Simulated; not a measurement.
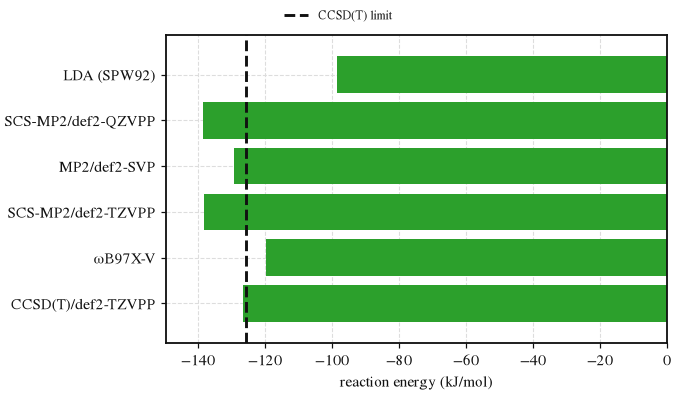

Electronic reaction energy of CH₆F₂Si₂ (C[SiH2][SiH](F)F) + SiH₄O (O[SiH3]) → CH₈OSi₂ (C[SiH2]O[SiH3]) + SiH₂F₂ (F[SiH2]F) (SMILES in brackets) at several levels (functionals in def2-TZVPP unless a basis is named), isolated molecules at PBE0-D4 triple-zeta geometries, minima by their frequencies, no zero-point or thermal terms. The line is frozen-core CCSD(T) at the basis limit (MP2 extrapolated from triple and quadruple zeta, plus CCSD(T) less MP2 in a smaller set). The distance of SCS-MP2/def2-QZVPP, MP2/def2-SVP, SCS-MP2/def2-TZVPP and CCSD(T)/def2-TZVPP to the limit includes basis error.

Question: What do zero-point energy and temperature add?

Answer: Zero-point change −1.8 kJ/mol; at 298.15 K and 1 bar the CCSD(T) limit plus thermal terms gives an enthalpy of reaction of −128.6 and a free energy of −130.1 kJ/mol (harmonic PBE0-D4 modes, ideal gas).

Question: Which level comes closest to the line (CCSD(T) limit), and which misses most?

Answer: Closest CCSD(T)/def2-TZVPP (−126.5 kJ/mol), against −125.5 kJ/mol; farthest LDA (SPW92) (−98.6 kJ/mol).

Known limits of this run: one conformer of each flexible molecule.
